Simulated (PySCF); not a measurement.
## Run report: H2S2, NMR shielding calculation

H2S2 (Disulfane), computed with GIAO WP04/pcSseg-2 NMR shielding, non-relativistic, IEF-PCM chloroform (PySCF 2.14.0).

The geometry comes from this level: PBE0-D3(BJ)/def2-TZVP.

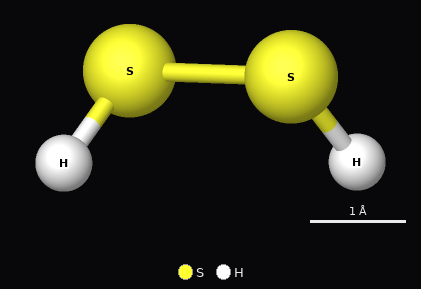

The input geometry (ball-and-stick view, seen on its broad side). Bond lengths as drawn: H–S 1.35 Å and S–S 2.05 Å.

Results in brief

```csv
quantity,value
outcome,converged
total energy,−805.427853 hartree
HOMO,−8.56 eV
LUMO,−2.92 eV
dipole moment,1.51 D
"isotropic shielding, S",528.5 ppm
"isotropic shielding, H",28.5 ppm
hardware,"1 CPU thread, shared host"
wall time,4.3 s
peak memory,0.5 GiB
```

The input
```
{"job": {"kind": "nmr", "xc": "WP04", "basis": "pcSseg-2", "pop": false, "solvent": "chloroform"}, "charge": 0, "multiplicity": 1}
S      1.013485     0.486646     0.375942
S     -0.948280     0.459057    -0.201292
H      1.505341    -0.371518    -0.537733
H     -1.374954    -0.551359     0.579843
```

The first line tells a small driver script what to run in PySCF; the rest is the geometry in Å.

Launched with:
```bash
OMP_NUM_THREADS=1 python <driver script> task.json out
```

The program's output
```
coarse grid: 4488 points
cycle   1  E = -805.3990462068  dE =  7.983e-02  |g| = 3.208e-01  |ddm| = 1.578e+00
cycle   2  E = -805.4028214648  dE = -3.775e-03  |g| = 2.904e-01  |ddm| = 6.456e-01
cycle   3  E = -805.4194607717  dE = -1.664e-02  |g| = 3.286e-02  |ddm| = 2.950e-01
cycle   4  E = -805.4197030149  dE = -2.422e-04  |g| = 6.424e-03  |ddm| = 2.882e-02
cycle   5  E = -805.4197126047  dE = -9.590e-06  |g| = 4.104e-04  |ddm| = 4.893e-03
final grid: 34240 points
cycle   6  E = -805.4278524898  dE = -1.536e-05  |g| = 1.821e-03  |ddm| = 1.119e-02
cycle   7  E = -805.4278526150  dE = -1.252e-07  |g| = 1.458e-03  |ddm| = 2.873e-03
cycle   8  E = -805.4278529770  dE = -3.619e-07  |g| = 1.822e-04  |ddm| = 1.445e-03
cycle   9  E = -805.4278529842  dE = -7.234e-09  |g| = 8.035e-05  |ddm| = 2.078e-04
cycle  10  E = -805.4278529857  dE = -1.481e-09  |g| = 5.969e-06  |ddm| = 5.737e-05
cycle  11  E = -805.4278529857  dE = -1.069e-11  |g| = 2.339e-06  |ddm| = 7.471e-06
```

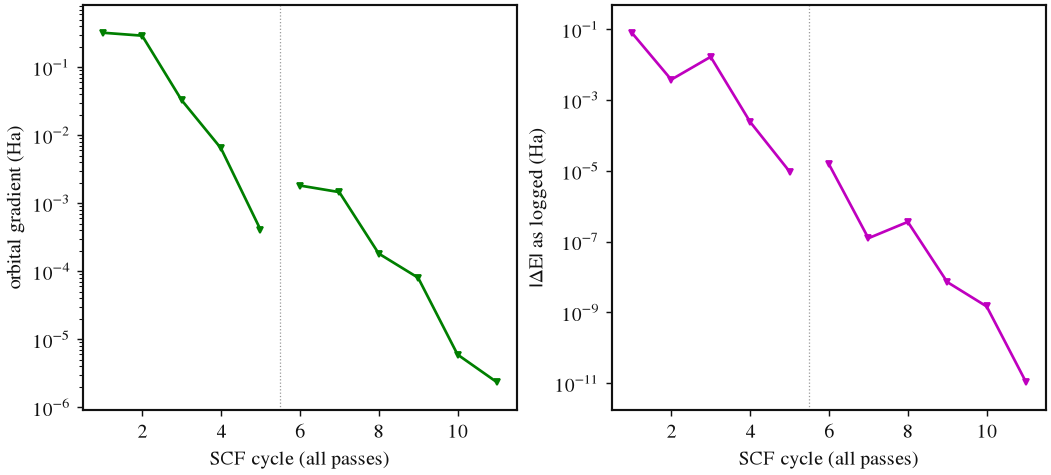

Convergence of the self-consistent field: orbital gradient and size of the energy change against the SCF cycle. The dotted line marks the change from a coarse to the final integration grid. The first 5 cycles use a coarse grid, the final grid takes over at cycle 6, and the field converges after 11 cycles in all.

```
converged SCF energy = -805.4278529857

GIAO shielding tensors (ppm)
atom      isotropic    diamagn.    paramagn.     s11        s22        s33       span
  0 S      528.514    1058.299    -529.785    386.201    438.798    760.542    374.341
  1 S      528.510    1058.351    -529.840    386.160    438.843    760.528    374.367
  2 H       28.507      29.858      -1.351     20.254     26.894     38.375     18.121
  3 H       28.507      29.847      -1.340     20.254     26.893     38.375     18.120
```

Hardware: one thread of Arm Neoverse N1. The machine was shared with other jobs.
